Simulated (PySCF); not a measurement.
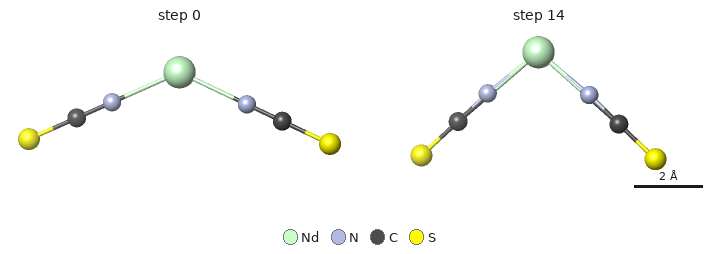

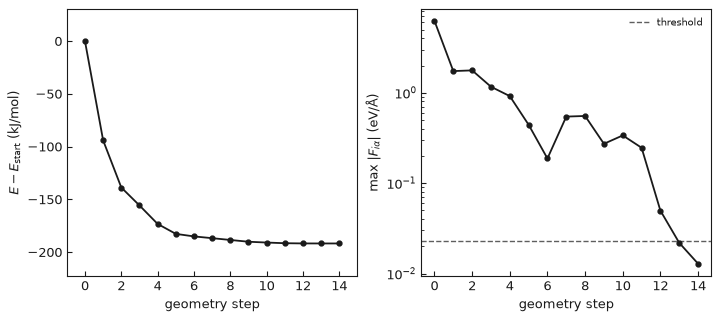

First and last geometry of a relaxation of NdC2N2S2 (charge +2), with the history of the run. Style: ball-and-stick. Shown from a free direction.

Level of theory: PySCF, RKS PBE0, Nd lcecp-2-SVP with ECP48, N def2-SVP, C def2-SVP, S def2-SVP; non-relativistic Hamiltonian with scalar-relativistic core potentials; density fitting.

Input
```
mol = gto.M(atom='''
Nd     0.00000     0.00000    -0.74613
N      2.07340    -0.00000     0.18177
C      3.15960    -0.00000     0.66787
S      4.62910    -0.00000     1.32557
N     -2.07340     0.00000     0.18177
C     -3.15960     0.00000     0.66787
S     -4.62910     0.00000     1.32557''',
    basis={'Nd': 'lcecp-2-SVP', 'N': 'def2-SVP', 'C': 'def2-SVP', 'S': 'def2-SVP'},
    ecp={'Nd': 'lcecp-2-SVP'},
    charge=2, spin=0)
mf = dft.RKS(mol, xc='PBE0')
mf.grids.atom_grid = (50, 194)  # f atoms: at least (60, 302), unpruned
mf = mf.density_fit()  # Nd AutoAux, N def2-universal-JKFIT, C def2-universal-JKFIT, S def2-universal-JKFIT
mf.conv_tol = 1e-08; mf.max_cycle = 55
mf.kernel(dm0)
# quasi-Newton relaxation in Cartesian coordinates to a largest gradient under 0.00045 Eh/bohr, steps kept in the point group
```

Launched with:
```bash
OMP_NUM_THREADS=2 python run.py
```

**Read the history and describe the run.**

It converged. The energy falls by 191.7 kJ/mol in 14 geometry steps. Largest force component: 6.2 eV/Å at the start, 0.013 eV/Å at the end. The largest moves after the best rigid fit, 1.13 Å, are those of S4 and S7. Largest moves by element: S 1.13 Å, C 0.69 Å, Nd 0.60 Å, N 0.58 Å. Near-neighbour distances that change, for instance: Nd1–N2 2.272 → 2.004 Å, Nd1–C3 3.462 → 3.251 Å, C3–S4 1.610 → 1.527 Å, N2–C3 1.190 → 1.249 Å. Bond angles that change, for instance: N2–Nd1–N5 131.8° → 102.5°, Nd1–N5–C6 180.0° → 175.5°.

```json
{"step": "0", "E − E(0), kJ/mol": "0.00", "largest force component, eV/Å": "6.2276"}
{"step": "1", "E − E(0), kJ/mol": "-94.08", "largest force component, eV/Å": "1.7344"}
{"step": "2", "E − E(0), kJ/mol": "-138.72", "largest force component, eV/Å": "1.7666"}
{"step": "3", "E − E(0), kJ/mol": "-155.71", "largest force component, eV/Å": "1.1648"}
{"step": "4", "E − E(0), kJ/mol": "-173.23", "largest force component, eV/Å": "0.9175"}
{"step": "5", "E − E(0), kJ/mol": "-182.65", "largest force component, eV/Å": "0.4425"}
{"step": "6", "E − E(0), kJ/mol": "-185.05", "largest force component, eV/Å": "0.1875"}
{"step": "7", "E − E(0), kJ/mol": "-186.73", "largest force component, eV/Å": "0.5446"}
{"step": "8", "E − E(0), kJ/mol": "-188.42", "largest force component, eV/Å": "0.5534"}
{"step": "9", "E − E(0), kJ/mol": "-190.10", "largest force component, eV/Å": "0.2724"}
{"step": "10", "E − E(0), kJ/mol": "-190.87", "largest force component, eV/Å": "0.3373"}
{"step": "11", "E − E(0), kJ/mol": "-191.50", "largest force component, eV/Å": "0.2464"}
{"step": "12", "E − E(0), kJ/mol": "-191.71", "largest force component, eV/Å": "0.0497"}
{"step": "13", "E − E(0), kJ/mol": "-191.73", "largest force component, eV/Å": "0.0219"}
{"step": "14", "E − E(0), kJ/mol": "-191.74", "largest force component, eV/Å": "0.0129"}
```

The PySCF run behind this (7 atoms in its input) took 75 s of wall time on 2 threads of AMD EPYC 9R45 (Zen 5). The host was shared, so the time is rough.
